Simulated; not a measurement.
# The potential across SbBr₃ monolayer

SbBr₃ monolayer between vacuum on both sides (PBE-D3(BJ), 12 × 12 k-points in the plane). The curve is the electrostatic potential energy of an electron, averaged over planes parallel to the surface; zero is the valence edge.

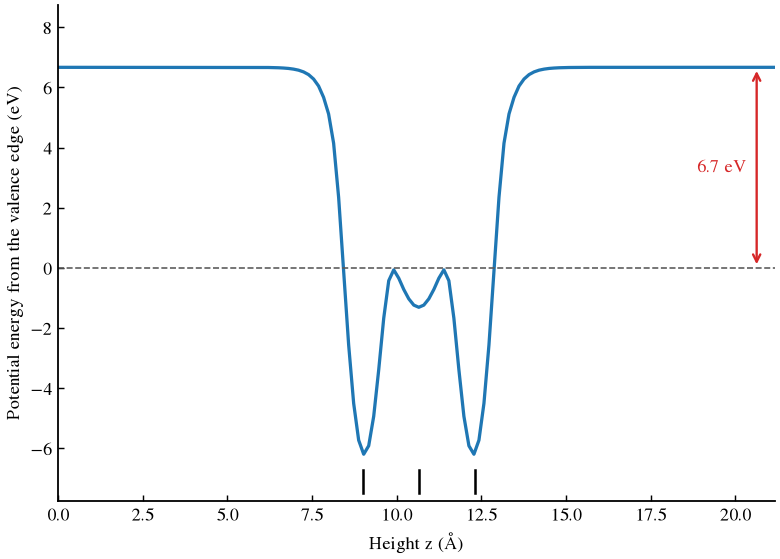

Away from the layers the potential is flat, and its height above the valence edge is the ionisation energy: 6.7 eV on both faces. The ticks at the foot mark the three atomic layers, 3.3 Å from the first to the last. Near the atoms the curve depends on how their cores are smoothed; only its flat parts count here. PBE puts the valence edge too high as a rule, so measured ionisation energies tend to be larger. Whether such a sheet can be made isn't tested here.

Unless a measurement is named, the values are calculated.

The run (SCF, bands and DOS, PBE-D3(BJ), SbBr3, 8 atoms, k-mesh 12×12×1, cutoff 420 eV) took 28 s on 4 threads of Intel Xeon Platinum 8488C (Sapphire Rapids), shared host.
